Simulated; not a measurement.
```yaml
atoms:
  - { symbol: N, position_ang: [-1.6271, 0.5656, 1.7509] }
  - { symbol: Si, position_ang: [-0.8152, 0.3378, 0.2180] }
  - { symbol: As, position_ang: [0.6213, 2.2015, -0.2466] }
  - { symbol: C, position_ang: [0.2233, -1.2494, 0.0283] }
  - { symbol: Si, position_ang: [0.9192, -1.6031, -1.6992] }
  - { symbol: H, position_ang: [-2.4334, -0.0284, 1.9684] }
  - { symbol: H, position_ang: [-1.0645, 0.7208, 2.5917] }
  - { symbol: H, position_ang: [-1.9098, 0.2954, -0.8170] }
  - { symbol: H, position_ang: [-0.3018, 3.1469, 0.5451] }
  - { symbol: H, position_ang: [1.4529, 1.8913, 1.0180] }
  - { symbol: H, position_ang: [-0.4188, -2.1107, 0.3209] }
  - { symbol: H, position_ang: [1.0675, -1.2238, 0.7522] }
  - { symbol: H, position_ang: [1.8713, -0.5171, -2.1253] }
  - { symbol: H, position_ang: [-0.1947, -1.6782, -2.7100] }
  - { symbol: H, position_ang: [1.6625, -2.9141, -1.7221] }
```

These are results of an electronic-structure code, RKS PBE/def2-SVP, not measurements.

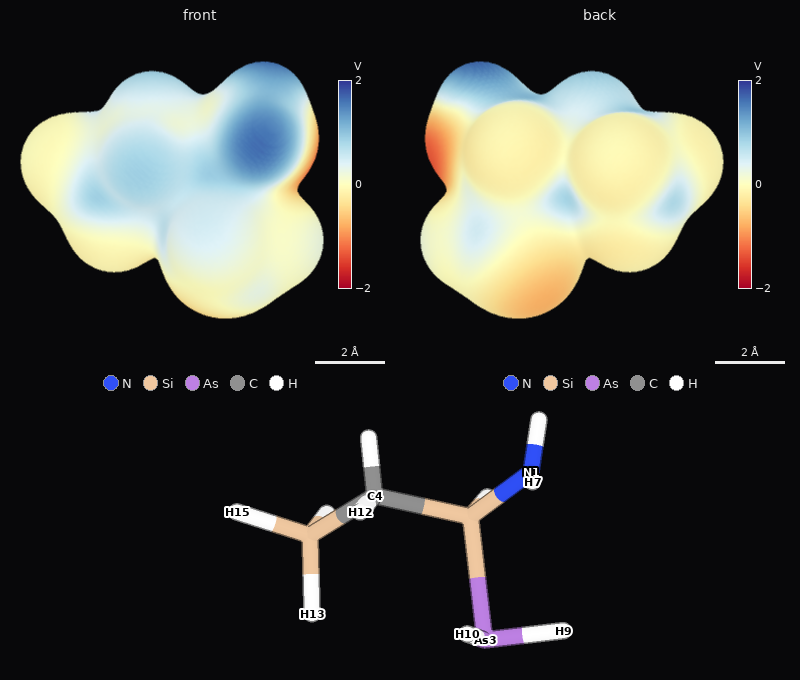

CH₁₀AsNSi₂ (SMILES N[SiH]([AsH2])C[SiH3]). The electrostatic potential painted on the density surface at 0.002 e/bohr³, seen from the front and from behind; the colour scale runs from red (negative) to blue (positive). The bare structure is drawn below in the same view.

**Which sites attract a positive test charge, and which a negative one?**

A positive charge is drawn to the negative regions and a negative charge to the positive ones. The most negative region (about −1.2 V, or −28 kcal/mol for a unit charge) lies over N1, the most positive (about +1.6 V, or +37 kcal/mol for a unit charge) over H6 and H7. N1 is a likely acceptor of a hydrogen bond.

The PBE/def2-SVP relaxation behind this (15 atoms in its input) took 33 s on 2 threads of Intel Xeon 6975P-C (Granite Rapids), with a peak memory of 0.23 GiB. Command: `dft run input.yaml --threads 2 --pin off --max-ram 3072MiB --backend cpu --events-out ev --progress --plain --runs-dir out`. The host was shared, and the program was a development build.
